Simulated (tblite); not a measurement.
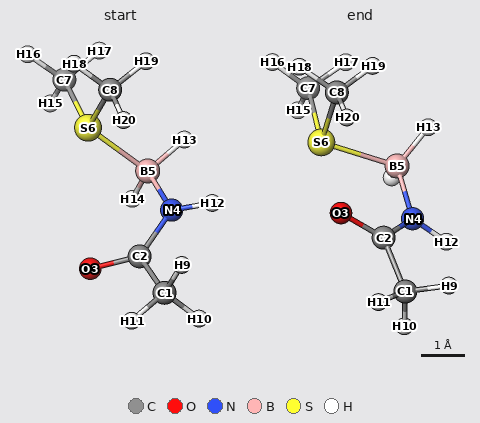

The structure of C₄H₁₂BNOS before (left) and after (right) a relaxation, at one scale.

The picture is a ball-and-stick view, seen from a free direction.

These are results of tblite 0.8.0, GFN2-xTB geometry optimisation, gas phase, not measurements. 

**Summarise the run.**

The largest move after the best rigid fit is that of O3, 1.77 Å. Largest moves by element: O 1.77 Å, H 1.24 Å, C 0.54 Å, S 0.38 Å, N 0.28 Å, B 0.27 Å. Near-neighbour distances that change, for instance: O3–S6 3.364 → 2.394 Å, B5–S6 1.854 → 1.967 Å, C2–N4 1.431 → 1.324 Å, S6–C7 1.772 → 1.837 Å. Bond angles that change, for instance: C7–S6–C8 110.2° → 95.7°, B5–S6–C7 109.9° → 97.4°, B5–S6–C8 110.0° → 103.4°. Groups turn about N4–B5 by about 75°, B5–S6 by about 25°. After 185 geometry steps the energy has fallen by 118.0 kJ/mol. Cost: 4.5 s on 1 thread of Intel(R) Xeon(R) Processor @ 2.50GHz, with other jobs on the host.
